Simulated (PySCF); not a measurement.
# C₈H₅O₂−: runs on many settings, part 2 of 2

PySCF 2.14.0. Atoms count from 0.

## 5. J couplings: BHandHLYP/cc-pVDZ

Job settings and geometry (Å):

```
{"job": {"kind": "j", "xc": "BHandHLYP", "basis": "cc-pVDZ"}, "charge": -1, "multiplicity": 1}
O      3.379290    -0.598457     0.292666
C      2.469727    -0.962087    -0.465740
O      2.517931    -1.726610    -1.439393
C      1.051635    -0.370562    -0.149069
C      0.897078     0.493538     0.924338
C     -0.333522     1.074797     1.287628
C     -1.351473     0.697177     0.472672
C     -1.204615    -0.161259    -0.594341
C     -0.035918    -0.737104    -0.970561
C     -2.570610     0.380469    -0.325873
H      1.787371     0.716371     1.496677
H     -0.421945     1.747368     2.133322
H      0.123919    -1.413285    -1.798037
H     -3.329792    -0.272418     0.101026
H     -2.983489     1.140051    -0.987227
```

Method: BHandHLYP/cc-pVDZ indirect spin-spin coupling, non-relativistic, gas phase.

The log of the run:

```text
coarse grid: 13960 points
cycle   1  E = -457.7785934864  dE =  2.553e+00  |g| = 1.045e+00  |ddm| = 7.890e+00
cycle   2  E = -457.7293653363  dE =  4.923e-02  |g| = 1.237e+00  |ddm| = 4.108e+00
cycle   3  E = -458.0071970912  dE = -2.778e-01  |g| = 9.094e-02  |ddm| = 2.142e+00
cycle   4  E = -458.0086023000  dE = -1.405e-03  |g| = 6.056e-02  |ddm| = 2.687e-01
cycle   5  E = -458.0095748495  dE = -9.725e-04  |g| = 1.582e-02  |ddm| = 1.164e-01
cycle   6  E = -458.0096386724  dE = -6.382e-05  |g| = 4.071e-03  |ddm| = 3.130e-02
cycle   7  E = -458.0096437037  dE = -5.031e-06  |g| = 1.551e-03  |ddm| = 9.306e-03
final grid: 138944 points
cycle   8  E = -458.0271589169  dE = -1.006e-05  |g| = 2.917e-03  |ddm| = 3.814e-02
cycle   9  E = -458.0271584694  dE =  4.474e-07  |g| = 3.343e-03  |ddm| = 1.097e-02
cycle  10  E = -458.0271612336  dE = -2.764e-06  |g| = 5.680e-04  |ddm| = 5.523e-03
cycle  11  E = -458.0271613122  dE = -7.862e-08  |g| = 1.401e-04  |ddm| = 1.092e-03
cycle  12  E = -458.0271613175  dE = -5.301e-09  |g| = 6.598e-05  |ddm| = 3.129e-04
cycle  13  E = -458.0271613187  dE = -1.159e-09  |g| = 1.858e-05  |ddm| = 1.434e-04
cycle  14  E = -458.0271613188  dE = -1.345e-10  |g| = 1.030e-05  |ddm| = 5.099e-05
converged SCF energy = -458.0271613188

Indirect spin-spin couplings (Hz)
  i      j    bonds     total        FC       PSO       DSO        SD
  0 O   10 H    4      0.354     0.451     0.146    -0.243         -
  0 O   12 H    4      0.330     0.217    -0.078     0.192         -
  0 O   13 H    6     -0.172    -0.216    -0.062     0.105         -
  0 O   14 H    6     -0.173    -0.216    -0.062     0.105         -
  1 C   10 H    3      2.814     2.898    -0.310     0.226         -
  1 C   11 H    4     -0.415    -0.338     0.124    -0.202         -
  1 C   12 H    3      1.857     1.936    -0.267     0.187         -
  1 C   13 H    5     -0.372    -0.316     0.095    -0.152         -
  1 C   14 H    5     -0.372    -0.316     0.095    -0.152         -
  2 O   10 H    4      0.342     0.210    -0.060     0.192         -
  2 O   12 H    4      0.231     0.289     0.167    -0.225         -
  3 C   10 H    2     -3.553    -2.029    -1.448    -0.076         -
  3 C   11 H    3      4.830     5.042     0.200    -0.411         -
  3 C   12 H    2     -2.079    -0.723    -1.245    -0.111         -
  3 C   13 H    4      0.498     0.637     0.105    -0.244         -
  3 C   14 H    4      0.494     0.633     0.105    -0.244         -
  4 C   10 H    1    156.872   156.054    -0.236     1.054         -
  4 C   11 H    2     -0.217     1.048    -0.976    -0.289         -
  4 C   12 H    3      4.430     4.601     0.275    -0.446         -
  4 C   13 H    4      1.147     1.286     0.140    -0.278         -
  4 C   14 H    4      1.151     1.289     0.140    -0.278         -
  5 C   10 H    2     -0.768     0.322    -0.848    -0.242         -
  5 C   11 H    1    161.818   160.782     0.103     0.933         -
  5 C   12 H    4     -4.247    -4.177     0.347    -0.417         -
  5 C   13 H    3     -0.268    -0.142     0.194    -0.320         -
  5 C   14 H    3     -0.271    -0.146     0.194    -0.320         -
  6 C   10 H    3      9.891    10.188     0.138    -0.435         -
  6 C   11 H    2     -0.591     0.520    -0.809    -0.303         -
  6 C   12 H    3      7.130     7.417     0.188    -0.475         -
  6 C   13 H    2     -3.466    -3.411     0.158    -0.213         -
  6 C   14 H    2     -3.462    -3.407     0.157    -0.212         -
  7 C   10 H    4     -3.253    -3.149     0.287    -0.391         -
  7 C   11 H    3      6.915     7.241     0.171    -0.497         -
  7 C   12 H    2      0.640     1.622    -0.700    -0.281         -
  7 C   13 H    2     -3.321    -3.249     0.139    -0.211         -
  7 C   14 H    2     -3.325    -3.253     0.139    -0.211         -
  8 C   10 H    3      6.063     6.232     0.275    -0.443         -
  8 C   11 H    4     -4.170    -4.053     0.299    -0.417         -
  8 C   12 H    1    173.418   172.768    -0.389     1.039         -
  8 C   13 H    3      0.102     0.226     0.174    -0.298         -
  8 C   14 H    3      0.106     0.230     0.174    -0.298         -
  9 C   10 H    4      1.686     1.847     0.221    -0.383         -
  9 C   11 H    3      0.161     0.341     0.137    -0.318         -
  9 C   12 H    3      0.117     0.282     0.130    -0.295         -
  9 C   13 H    1    178.734   177.575     0.369     0.791         -
  9 C   14 H    1    178.741   177.581     0.369     0.791         -
 10 H   11 H    3      4.828     4.939     0.172    -0.283         -
 10 H   12 H    4     -1.393    -0.738     1.145    -1.800         -
 10 H   13 H    5     -1.290    -0.871     0.820    -1.240         -
 10 H   14 H    5     -1.290    -0.870     0.820    -1.240         -
 11 H   12 H    5      1.700     2.298     1.134    -1.733         -
 11 H   13 H    4     -0.251     0.088     0.686    -1.025         -
 11 H   14 H    4     -0.251     0.089     0.686    -1.026         -
 12 H   13 H    4     -0.337    -0.034     0.648    -0.952         -
 12 H   14 H    4     -0.339    -0.036     0.648    -0.952         -
 13 H   14 H    2     -2.935    -2.277     2.220    -2.877         -
```

It took 15 s on 1 thread of AMD EPYC 9R14, shared host; peak memory 0.88 GiB.

The basis is not made for couplings: without tight functions at the nuclei these values are rough.

Beyond four bonds or across contacts, the largest of 1 Hz or more: H11–H12 1.7 Hz, H10–H14 -1.3 Hz, H10–H13 -1.3 Hz.

Couplings of 1 Hz or more over one to four bonds, nine at most for each number, with means over like pairs (isotopes 13C, 1H, 17O):

| pair | bonds | J (Hz) | Fermi contact (Hz) | dihedral (°) |
| --- | --- | --- | --- | --- |
| C9–H13 | 1 | 178.7 | 177.6 | – |
| C8–H12 | 1 | 173.4 | 172.8 | – |
| C5–H11 | 1 | 161.8 | 160.8 | – |
| C4–H10 | 1 | 156.9 | 156.1 | – |
| C3–H10 | 2 | -3.6 | -2.0 | – |
| C6–H13 | 2 | -3.5 | -3.4 | – |
| C7–H13 | 2 | -3.3 | -3.3 | – |
| H13–H14 | 2 | -2.9 | -2.3 | – |
| C3–H12 | 2 | -2.1 | -0.7 | – |
| C6–H10 | 3 | 9.9 | 10.2 | 180 |
| C6–H12 | 3 | 7.1 | 7.4 | -180 |
| C7–H11 | 3 | 6.9 | 7.2 | -180 |
| C8–H10 | 3 | 6.1 | 6.2 | 180 |
| C3–H11 | 3 | 4.8 | 5.0 | 180 |
| H10–H11 | 3 | 4.8 | 4.9 | 0 |
| C4–H12 | 3 | 4.4 | 4.6 | -180 |
| C1–H10 | 3 | 2.8 | 2.9 | 0 |
| C1–H12 | 3 | 1.9 | 1.9 | 0 |
| C5–H12 | 4 | -4.2 | -4.2 | – |
| C8–H11 | 4 | -4.2 | -4.1 | – |
| C7–H10 | 4 | -3.3 | -3.1 | – |
| C9–H10 | 4 | 1.7 | 1.8 | – |
| H10–H12 | 4 | -1.4 | -0.7 | – |
| C4–H13 | 4 | 1.1 | 1.3 | – |

The spin-dipole term was not solved, so all couplings lack that part.

The response was solved for the nuclei of H alone, so couplings that need other nuclei can be missing.

Quadrupole couplings from the field gradients of the same density:

| atom | isotope | eQq/h (MHz) | η |
| --- | --- | --- | --- |
| O2 | 17O | 8.332 | 0.45 |
| O0 | 17O | 8.314 | 0.46 |

Joined with the shifts from before (PBE0/pcSseg-1, unscaled), the couplings predict the line list below for 300 MHz.

1H NMR δ 8.51 (m, 1H), 8.50 (m, 1H), 7.04 (m, 1H), 3.20 (d, J = 1.3 Hz, 2H). The letters are first-order; like nuclei with unlike couplings give more lines.

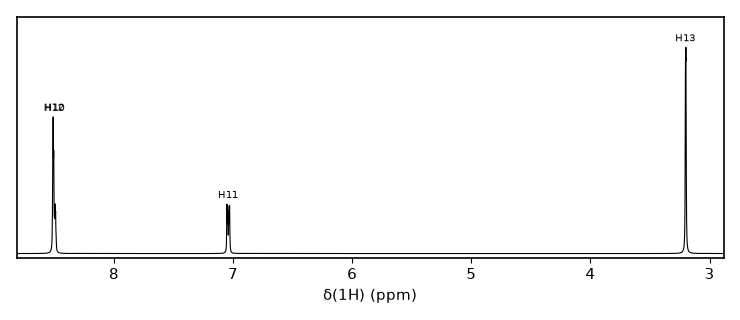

Simulated proton spectrum at 300 MHz, by exact diagonalisation of each spin system; lines 1.2 Hz wide, exchangeable protons uncoupled.

## 6. Ultraviolet spectrum: CAM-B3LYP/6-31G*

Settings changed since step 5:

```diff
@@ -1,2 +1,2 @@
-{"job": {"kind": "j", "xc": "BHandHLYP", "basis": "cc-pVDZ"}, "charge": -1, "multiplicity": 1}
+{"job": {"kind": "uv", "xc": "CAM-B3LYP", "basis": "6-31G*", "nstates": 6, "ntriplets": 5, "tda": true, "max_iter": 3, "scf": {"max_cycle": 84}}, "charge": -1, "multiplicity": 1}
 O      3.379290    -0.598457     0.292666
```

Level: TDA CAM-B3LYP/6-31G*, vertical, gas phase, core orbitals frozen in the response.

The log of the run:

```text
final grid: 138944 points
cycle   1  E = -457.7611706067  dE =  2.459e+00  |g| = 1.129e+00  |ddm| = 4.364e+00
cycle   2  E = -457.6392108065  dE =  1.220e-01  |g| = 1.466e+00  |ddm| = 2.981e+00
cycle   3  E = -458.0222232473  dE = -3.830e-01  |g| = 1.056e-01  |ddm| = 1.685e+00
cycle   4  E = -458.0245255268  dE = -2.302e-03  |g| = 5.882e-02  |ddm| = 2.298e-01
cycle   5  E = -458.0253996850  dE = -8.742e-04  |g| = 1.901e-02  |ddm| = 7.743e-02
cycle   6  E = -458.0254926854  dE = -9.300e-05  |g| = 4.336e-03  |ddm| = 2.486e-02
cycle   7  E = -458.0254983192  dE = -5.634e-06  |g| = 2.169e-03  |ddm| = 8.171e-03
cycle   8  E = -458.0254995225  dE = -1.203e-06  |g| = 8.500e-04  |ddm| = 3.293e-03
cycle   9  E = -458.0254997104  dE = -1.879e-07  |g| = 3.826e-04  |ddm| = 1.466e-03
cycle  10  E = -458.0254997492  dE = -3.879e-08  |g| = 9.086e-05  |ddm| = 4.950e-04
cycle  11  E = -458.0254997531  dE = -3.880e-09  |g| = 5.059e-05  |ddm| = 2.113e-04
cycle  12  E = -458.0254997539  dE = -8.491e-10  |g| = 2.015e-05  |ddm| = 9.174e-05
converged SCF energy = -458.0254997539

Static polarisability (au): isotropic 80.845, principal 36.959 90.176 115.399

Singlet excitations
state   eV       nm        f      main configurations
  1   4.3252    286.7   0.00002   H->L 0.56, H->L+1 0.37
  2   4.3733    283.5   0.00046   H-1->L 0.64, H-1->L+1 0.30
  3   4.7989    258.4   0.00013   H-1->L+1 0.64, H-1->L 0.32
  4   4.9121    252.4   0.00017   H->L+1 0.57, H->L 0.40
  5   5.1582    240.4   0.01331   H-2->L 0.98
  6   5.4120    229.1   0.04414   H-3->L 0.43, H-2->L+1 0.38, H-4->L+1 0.14

Triplet excitations (Tamm-Dancoff, eV): 4.0167 4.0344 4.1504 4.2696 4.4511
```

Wall time 17 s (1 thread of AMD EPYC 9R14, shared host); peak memory 0.8 GiB.

**What went wrong.** The SCF converged, but the response equations did not within 3 iterations. The remedy is to allow more iterations. Numbers from the part that failed are no properties of the molecule.

## 7. Comparing the runs: NMR shifts

Isotropic shieldings (ppm) of some atoms, chosen among heavy atoms and hydrogens apart, means over like atoms, with basis size and wall time:

```csv
run,C1,C3,C4,C8,H12,H10,O0,functions,time
PBE0/pcSseg-1,22.2,25.8,49.6,66.8,23.21,23.22,21.4,195,29 s
PBE0/pcseg-1 in chloroform,30.8,39.6,61.0,78.7,23.54,23.55,59.1,165,20 s
```

## 8. What came out

This closing draws on all 2 parts.

| quantity | value |
| --- | --- |
| 13C shifts against TMS (PBE0/pcSseg-1) | 164.7, 161.1, 137.3, 125.8, 123.7, 120.1, 113.6, 22.2 ppm |
| 1H shifts against TMS (PBE0/pcSseg-1, means over atoms taken as alike) | 8.51, 8.50, 7.04, 3.20 ppm |
| 17O shifts against H2O (PBE0/pcSseg-1, means over atoms taken as alike) | 314.7 ppm |
| lowest singlet (PBE0/def2-SVPD) | 3.86 eV (321 nm), f = 0.000 |
| brightest single state of those computed | state 5, 4.54 eV, f = 0.013 |
| lowest triplet | 3.69 eV |
| largest coupling of the table (BHandHLYP/cc-pVDZ) | 1J(C,H) C9–H13, 178.7 Hz (mean over like pairs) |
| range of the shielding of O0 (with its like atoms) | 21.4 to 59.1 ppm |
| property runs in this session | 5, of which 1 failed and 0 gave unsound results |

What this shows: Single values in the summary come from the first sound run of each kind (PBE0/pcSseg-1; PBE0/def2-SVPD; BHandHLYP/cc-pVDZ), which need not be the best level. At PBE0/pcSseg-1: The largest span, 456 ppm, is at O0, O2, where the paramagnetic term is -387 ppm. NICS(1)zz of -27 ppm above the planar ring from C3 marks a diatropic (aromatic) ring current. The lowest singlet, at 3.86 eV, is HOMO→LUMO 0.83, HOMO→LUMO+1 0.15 and is dark; of the 6 states computed, the strongest absorption comes from state 5 at 4.54 eV. The lowest triplet lies 0.17 eV below the lowest singlet (triplets in Tamm-Dancoff, singlets in full TDDFT). The lowest singlet lies above −ε(HOMO); no detachment energy was computed, so the anion's states may not be bound. Of the pairs tabulated at BHandHLYP/cc-pVDZ, C9–H13 (mean over like pairs) couples most strongly (178.7 Hz; Fermi contact 177.6 Hz). Couplings across rotatable bonds belong to this one conformer; where others are populated, the observed values are averages. Across the 2 runs the shielding of O0 (with its like atoms) moves most, between 21.4 (PBE0/pcSseg-1) and 59.1 ppm (PBE0/pcseg-1 in chloroform). Couplings from bases without tight functions are rough.
